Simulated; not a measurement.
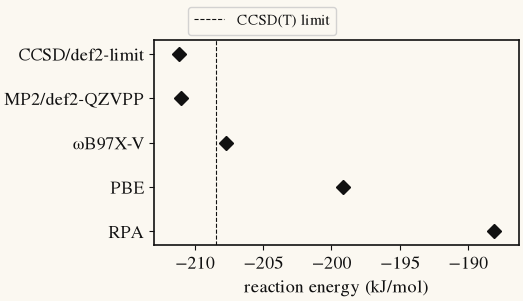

Electronic reaction energy of InBH₃F ([BH2][InH][F]) + C₂H₃IO (IC1CO1) → InHIF ([F][InH][I]) + C₂H₅BO (BC1CO1) (SMILES in brackets) at several levels (functionals in def2-TZVPP unless a basis is named), isolated molecules at PBE0-D4 triple-zeta geometries, minima by their frequencies, no zero-point or thermal terms. The line is frozen-core CCSD(T) at the basis limit (MP2 extrapolated from triple and quadruple zeta, plus CCSD(T) less MP2 in a smaller set). RPA holds a correlation term that converges slowly with the basis, so part of the distance to the limit is basis error. No dispersion term is added to PBE. The distance of MP2/def2-QZVPP to the limit includes basis error. Core potentials past Kr. The limit lies 7.0 kJ/mol from CCSD(T)/def2-TZVPP, so the line itself is uncertain by a part of that.

> Which level comes closest to the line (CCSD(T) limit), and which misses most?

Closest ωB97X-V (−207.7 kJ/mol), against −208.5 kJ/mol; farthest RPA (−188.1 kJ/mol).

> Give the values.

```tsv
level	kJ/mol	less CCSD(T) limit
CCSD/def2-limit	−211.2	−2.7
MP2/def2-QZVPP	−211.0	−2.5
ωB97X-V	−207.7	0.7
PBE	−199.2	9.3
RPA	−188.1	20.4
CCSD(T) limit	−208.5	0.0
```

Caveats: outer-core shells are correlated without core-valence functions, which makes the correlated values less sure; spin-orbit coupling is left out, and with In and I it can shift these values.
